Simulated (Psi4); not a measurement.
# SiHBrO (SMILES O[Si]Br): CAM-B3LYP/aug-cc-pVDZ

What is the vertical ionisation energy of SiHBrO at CAM-B3LYP/aug-cc-pVDZ? 

Program for the calculation: Psi4 1.11.

## (1) The system as given

SiHBrO: 4 atoms, total charge 0, spin state singlet. As SMILES, `O[Si]Br`. The shape is that of a PBE0-D4/def2-TZVP optimisation.

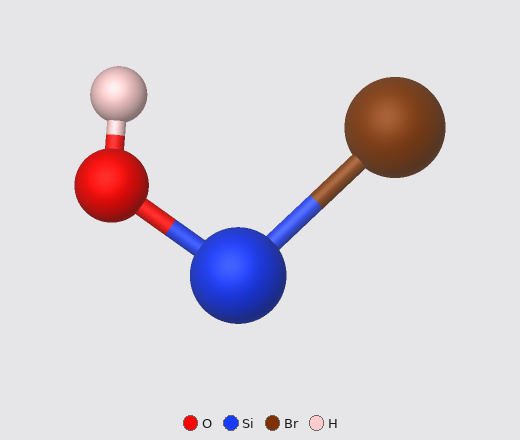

Viewed from a chosen angle; oxygen red, silicon blue, bromine brown, hydrogen pink.

## (2) Energy and forces at CAM-B3LYP/aug-cc-pVDZ

brhosi.json

```json
{
  "schema_name": "qcschema_input",
  "schema_version": 1,
  "molecule": {
    "schema_name": "qcschema_molecule",
    "schema_version": 2,
    "symbols": ["O", "Si", "Br", "H"],
    "geometry": [-1.67278557, 0.87891162, -0.85888052, -1.11588328, -1.51102501, 1.02007416, 3.19855044, -1.37042939, 1.30693459, -0.3050018, 1.88859229, -1.50648967],
    "molecular_charge": 0,
    "molecular_multiplicity": 1,
    "fix_symmetry": "c1"
  },
  "driver": "gradient",
  "model": {
    "method": "cam-b3lyp",
    "basis": "aug-cc-pVDZ"
  },
  "keywords": {
    "puream": true,
    "e_convergence": 1e-09,
    "d_convergence": 1e-08,
    "scf_type": "pk",
    "dft_radial_points": 99,
    "dft_spherical_points": 590
  }
}
```

Command:

```sh
$ psi4 --qcschema brhosi.json -n 1 --memory 1600MB
```

stdout:

```text
Psi4 1.11 release

gradient() will perform analytic gradient computation.

   => Loading Basis Set <=

    Name: AUG-CC-PVDZ
    Role: ORBITAL
    Keyword: BASIS

         ---------------------------------------------------------
                                   SCF
                              RKS Reference
                        1 Threads,   1525 MiB Core
         ---------------------------------------------------------

  ==> Geometry <==

    Molecular point group: c1
    Full point group: C1

    Geometry (in Bohr), charge = 0, multiplicity = 1:

       Center              X                  Y                   Z               Mass
    ------------   -----------------  -----------------  -----------------  -----------------
         O           -3.239734529286     1.964194303650    -1.798553822918    15.994914619570
         SI          -2.682832239286    -0.425742326350     0.080400857082    27.976926534650
         BR           1.631601480714    -0.285146706350     0.367261287082    78.918337600000
         H           -1.871950759286     2.973874973650    -2.446162972918     1.007825032230

  Running in c1 symmetry.

  Rotational constants: A =      0.69244  B =      0.09310  C =      0.08206 [cm^-1]
  Rotational constants: A =  20758.75874  B =   2790.96600  C =   2460.19817 [MHz]
  Nuclear repulsion =  211.840014063699073

  Charge       = 0
  Multiplicity = 1
  Electrons    = 58
  Nalpha       = 29
  Nbeta        = 29

  ==> Algorithm <==

  SCF Algorithm Type is PK.
  DIIS enabled.
  MOM disabled.
  Fractional occupation disabled.
  Guess Type is SAD.
  Energy threshold   = 1.00e-09
  Density threshold  = 1.00e-08
  Integral threshold = 1.00e-12

  ==> Primary Basis <==

  Basis Set: AUG-CC-PVDZ
    Blend: AUG-CC-PVDZ
    Number of shells: 39
    Number of basis functions: 95
    Number of Cartesian functions: 102
    Spherical Harmonics?: true
    Max angular momentum: 2

  ==> DFT Potential <==

   => LibXC <=

    Version 7.1.2

   => Composite Functional: CAM-B3LYP <=

    CAM-B3LYP Hyb-GGA Exchange-Correlation Functional

    Deriv               =              1
    GGA                 =           TRUE
    Meta                =          FALSE

    Exchange Hybrid     =           TRUE
    MP2 Hybrid          =          FALSE

   => Exchange Functionals <=

    0.3500         Becke 88 [omega = 0.3300]
    0.4600   Short-range recipe for B88 functional - erf [omega = 0.3300]

   => Exact (HF) Exchange <=

    0.4600            HF,LR [omega = 0.3300]
    0.1900               HF

   => Correlation Functionals <=

    0.1900   Vosko, Wilk & Nusair (VWN5)
    0.8100   Lee, Yang & Parr

   => LibXC Density Thresholds  <==

    XC_HYB_GGA_XC_CAM_B3LYP:  1.00E-14

   => Molecular Quadrature <=

    Radial Scheme          =       TREUTLER
    Pruning Scheme         =           NONE
    Nuclear Scheme         =       TREUTLER

    Blocking Scheme        =         OCTREE
    BS radius alpha        =              1
    Pruning alpha          =              1
    Radial Points          =             99
    Spherical Points       =            590
    Total Points           =         227050
    Total Blocks           =           1766
    Max Points             =            256
    Max Functions          =             95
    Weights Tolerance      =       1.00E-15

  ==> Integral Setup <==

  Using in-core PK algorithm.
   Calculation information:
      Number of atoms:                   4
      Number of AO shells:              39
      Number of primitives:            178
      Number of atomic orbitals:       102
      Number of basis functions:        95

      Integral cutoff                 1.00e-12
      Number of threads:                 1

  Performing in-core PK
  Using 31197240 doubles for integral storage.
  We computed 303257 shell quartets total.
  Whereas there are 304590 unique shell quartets.

  Computing range-separated integrals for PK
  We computed 303257 wK shell quartets total.
  Whereas there are 304590 wK unique shell quartets.

  ==> DiskJK: Disk-Based J/K Matrices <==

    J tasked:                  Yes
    K tasked:                  Yes
    wK tasked:                 Yes
    Omega:               3.300E-01
    Memory [MiB]:              621
    Schwarz Cutoff:          1E-12

  Cached 50.0% of DFT collocation blocks in 0.280 [GiB].

  Minimum eigenvalue in the overlap matrix is 9.8223094023E-04.
  Reciprocal condition number of the overlap matrix is 1.4908364417E-04.
    Using symmetric orthogonalization.

  ==> Pre-Iterations <==

  SCF Guess: Superposition of Atomic Densities via on-the-fly atomic UHF (no occupation information).

   -------------------------
    Irrep   Nso     Nmo
   -------------------------
     A         95      95
   -------------------------
    Total      95      95
   -------------------------

  ==> Iterations <==

                        Total Energy        Delta E     RMS |[F,P]|

   @RKS iter SAD: -2937.69806982642467   -2.93770e+03   0.00000e+00
   @RKS iter   1: -2939.33916770659971   -1.64110e+00   9.51305e-03 ADIIS/DIIS
   @RKS iter   2: -2939.20445495938930    1.34713e-01   1.10327e-02 ADIIS/DIIS
   @RKS iter   3: -2939.61338624274413   -4.08931e-01   2.08739e-03 ADIIS/DIIS
   @RKS iter   4: -2939.62826314176527   -1.48769e-02   3.19419e-04 ADIIS/DIIS
   @RKS iter   5: -2939.62874093815708   -4.77796e-04   9.34319e-05 DIIS
   @RKS iter   6: -2939.62879762649391   -5.66883e-05   1.70861e-05 DIIS
   @RKS iter   7: -2939.62879971727352   -2.09078e-06   3.54735e-06 DIIS
   @RKS iter   8: -2939.62879988416671   -1.66893e-07   1.14967e-06 DIIS
   @RKS iter   9: -2939.62879989840076   -1.42340e-08   2.68961e-07 DIIS
   @RKS iter  10: -2939.62879989911880   -7.18046e-10   4.87422e-08 DIIS
   @RKS iter  11: -2939.62879989914654   -2.77396e-11   1.36768e-08 DIIS
   @RKS iter  12: -2939.62879989914290    3.63798e-12   1.79318e-09 DIIS
  Energy and wave function converged.

  ==> Post-Iterations <==

   Electrons on quadrature grid:
      Ntotal   =   58.0000000005 ; deviation = 5.473e-10

    Orbital Energies [Eh]
    ---------------------

    Doubly Occupied:

       1A   -482.939103     2A    -66.291172     3A    -62.585313
       4A    -56.402634     5A    -56.401559     6A    -56.401116
       7A    -19.263138     8A     -8.777624     9A     -6.604557
      10A     -6.599840    11A     -6.598361    12A     -5.428691
      13A     -3.789360    14A     -3.787724    15A     -3.783354
      16A     -2.717874    17A     -2.716685    18A     -2.715541
      19A     -2.711757    20A     -2.711690    21A     -1.127449
      22A     -0.857768    23A     -0.660708    24A     -0.528663
      25A     -0.459744    26A     -0.448373    27A     -0.370355
      28A     -0.366808    29A     -0.325905

    Virtual:

      30A     -0.044396    31A      0.008164    32A      0.017270
      33A      0.035263    34A      0.052295    35A      0.062751
      36A      0.069953    37A      0.089299    38A      0.103734
      39A      0.112092    40A      0.116086    41A      0.146007
      42A      0.161692    43A      0.184277    44A      0.184435
      45A      0.201198    46A      0.222499    47A      0.233613
      48A      0.236732    49A      0.275010    50A      0.309680
      51A      0.315044    52A      0.320726    53A      0.354498
      54A      0.380760    55A      0.404858    56A      0.416617
      57A      0.440625    58A      0.442427    59A      0.453026
      60A      0.515531    61A      0.532104    62A      0.596825
      63A      0.605581    64A      0.607866    65A      0.621836
      66A      0.669156    67A      0.743693    68A      0.763532
      69A      0.793421    70A      0.826794    71A      0.846700
      72A      0.881977    73A      0.946598    74A      0.983430
      75A      1.048255    76A      1.083115    77A      1.099835
      78A      1.134202    79A      1.158747    80A      1.178080
      81A      1.188312    82A      1.266501    83A      1.269370
      84A      1.381279    85A      1.437564    86A      1.872978
      87A      2.033248    88A      2.164948    89A      2.399312
      90A      2.622799    91A      3.307117    92A      3.340593
      93A      3.347370    94A      3.392340    95A      3.845913

    Final Occupation by Irrep:
              A
    DOCC [    29 ]
    NA   [    29 ]
    NB   [    29 ]

  @RKS Final Energy: -2939.62879989914290

   => Energetics <=

    Nuclear Repulsion Energy =            211.8400140636990727
    One-Electron Energy =               -4509.2848500042418891
    Two-Electron Energy =                1451.8664363441198475
    DFT Exchange-Correlation Energy =     -94.0504003027194386
    Empirical Dispersion Energy =           0.0000000000000000
    VV10 Nonlocal Energy =                  0.0000000000000000
    Total Energy =                      -2939.6287998991429049

Computation Completed

Properties will be evaluated at   0.000000,   0.000000,   0.000000 [a0]

Properties computed using the SCF density matrix

 Multipole Moments:

 ------------------------------------------------------------------------------------
     Multipole            Electronic (a.u.)      Nuclear  (a.u.)        Total (a.u.)
 ------------------------------------------------------------------------------------

 L = 1.  Multiply by 2.5417464519 to convert [e a0] to [Debye]
 Dipole X            :          8.0558524           -8.2434265           -0.1875741
 Dipole Y            :         -2.4857501            2.7469021            0.2611520
 Dipole Z            :          2.6378169           -2.8548365           -0.2170196
 Magnitude           :                                                    0.3879200

 ------------------------------------------------------------------------------------

	total time  =         56 seconds =       0.93 minutes

         ------------------------------------------------------------
                                   SCF GRAD
         ------------------------------------------------------------

  ==> Geometry <==

    Molecular point group: c1
    Full point group: C1

    Geometry (in Bohr), charge = 0, multiplicity = 1:

       Center              X                  Y                   Z               Mass
    ------------   -----------------  -----------------  -----------------  -----------------
         O           -3.239734529286     1.964194303650    -1.798553822918    15.994914619570
         SI          -2.682832239286    -0.425742326350     0.080400857082    27.976926534650
         BR           1.631601480714    -0.285146706350     0.367261287082    78.918337600000
         H           -1.871950759286     2.973874973650    -2.446162972918     1.007825032230

  Nuclear repulsion =  211.840014063699073

  ==> Basis Set <==

  Basis Set: AUG-CC-PVDZ
    Blend: AUG-CC-PVDZ
    Number of shells: 39
    Number of basis functions: 95
    Number of Cartesian functions: 102
    Spherical Harmonics?: true
    Max angular momentum: 2

  ==> DirectJKGrad: Integral-Direct SCF Gradients <==

    Gradient:                    1
    J tasked:                  Yes
    K tasked:                  Yes
    wK tasked:                 Yes
    Omega:               3.300E-01
    Integrals threads:           1
    Schwarz Cutoff:          1E-12

  ==> DFT Potential <==

   => LibXC <=

    Version 7.1.2

   => Composite Functional: CAM-B3LYP <=

    CAM-B3LYP Hyb-GGA Exchange-Correlation Functional

    Deriv               =              1
    GGA                 =           TRUE
    Meta                =          FALSE

    Exchange Hybrid     =           TRUE
    MP2 Hybrid          =          FALSE

   => Exchange Functionals <=

    0.3500         Becke 88 [omega = 0.3300]
    0.4600   Short-range recipe for B88 functional - erf [omega = 0.3300]

   => Exact (HF) Exchange <=

    0.4600            HF,LR [omega = 0.3300]
    0.1900               HF

   => Correlation Functionals <=

    0.1900   Vosko, Wilk & Nusair (VWN5)
    0.8100   Lee, Yang & Parr

   => LibXC Density Thresholds  <==

    XC_HYB_GGA_XC_CAM_B3LYP:  1.00E-14

   => Molecular Quadrature <=

    Radial Scheme          =       TREUTLER
    Pruning Scheme         =           NONE
    Nuclear Scheme         =       TREUTLER

    Blocking Scheme        =         OCTREE
    BS radius alpha        =              1
    Pruning alpha          =              1
    Radial Points          =             99
    Spherical Points       =            590
    Total Points           =         227050
    Total Blocks           =           1766
    Max Points             =            256
    Max Functions          =             95
    Weights Tolerance      =       1.00E-15

  -Total Gradient:
     Atom            X                  Y                   Z
    ------   -----------------  -----------------  -----------------
       1        0.005198186972    -0.016998403368     0.013481137878
       2        0.003221739778     0.020032407359    -0.015030689327
       3       -0.006585052394    -0.000477415909    -0.000235643648
       4       -0.001827343443    -0.002560100356     0.001788557237

	total time  =        144 seconds =       2.40 minutes

    Psi4 run time: 0:03:20.42
```

The result, in JSON:

```text
{
 "driver": "gradient",
 "model": {
  "method": "cam-b3lyp",
  "basis": "aug-cc-pVDZ"
 },
 "success": true,
 "return_result": [0.005198186972252272, -0.016998403367652667, 0.013481137877948315, 0.0032217397784148755, 0.020032407358974533, -0.015030689327399038, -0.006585052394087215, -0.00047741590884144256, -0.0002356436483152962, -0.0018273434426004653, -0.0025601003561410984, 0.0017885572367061092],
 "properties": {
  "calcinfo_nbasis": 95,
  "calcinfo_nmo": 95,
  "calcinfo_nalpha": 29,
  "calcinfo_nbeta": 29,
  "calcinfo_natom": 4,
  "nuclear_repulsion_energy": 211.84001406369907,
  "return_energy": -2939.628799899143,
  "return_gradient": [0.005198186972252272, -0.016998403367652667, 0.013481137877948315, 0.0032217397784148755, 0.020032407358974533, -0.015030689327399038, -0.006585052394087215, -0.00047741590884144256, -0.0002356436483152962, -0.0018273434426004653, -0.0025601003561410984, 0.0017885572367061092],
  "scf_one_electron_energy": -4509.284850004242,
  "scf_two_electron_energy": 1451.8664363441198,
  "scf_xc_energy": -94.05040030271944,
  "scf_dipole_moment": [-0.18757406930980736, 0.26115202730890097, -0.2170196125388748],
  "scf_total_energy": -2939.628799899143,
  "scf_total_gradient": [0.005198186972252272, -0.016998403367652667, 0.013481137877948315, 0.0032217397784148755, 0.020032407358974533, -0.015030689327399038, -0.006585052394087215, -0.00047741590884144256, -0.0002356436483152962, -0.0018273434426004653, -0.0025601003561410984, 0.0017885572367061092],
  "scf_iterations": 12
 }
}
```

Wall time 3.4 min (1 thread of Intel Xeon Platinum 8259CL at 2.50GHz (Skylake/Cascade Lake), shared host); peak memory 0.96 GiB.

(Part 1 of 2 ends here.)
